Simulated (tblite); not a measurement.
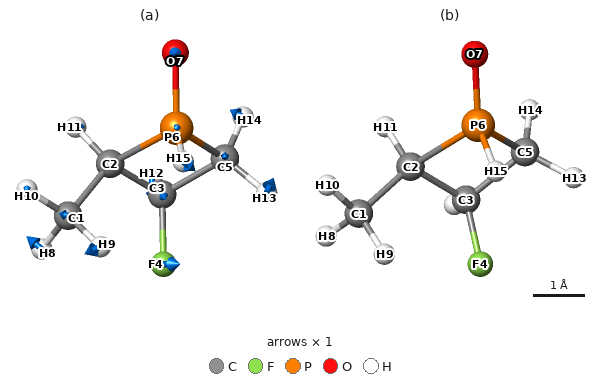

The structure of C$_{4}$H$_{8}$FOP before (left) and after (right) a relaxation, at one scale. The blue arrows give the displacements, at their true length.

The picture is a ball-and-stick view, seen from a free direction.

The calculation used tblite 0.8.0, GFN2-xTB geometry optimisation, gas phase. 

**Summarise the run.**

After 92 geometry steps the energy has fallen by 0.514 eV. The largest move after the best rigid fit is that of H12, 0.51 Å. Largest moves by element: H 0.51 Å, F 0.47 Å, O 0.27 Å, C 0.20 Å, P 0.09 Å. Near-neighbour distances that change, for instance: C2–P6 1.785 → 1.858 Å, C5–P6 1.787 → 1.851 Å, P6–O7 1.499 → 1.461 Å, C2–C3 1.512 → 1.545 Å. Among the angles between lasting bonds that change: C5–P6–H15 118.2° → 106.3°, P6–C2–H11 116.5° → 107.3°, C1–C2–P6 112.4° → 121.3°.

The GFN2-xTB geometry optimisation behind this (15 atoms in its input) took 0.52 s (wall time) on one thread of Arm Neoverse V1, with a peak memory of 0.18 GiB. The host was shared with other jobs, which can slow a run.
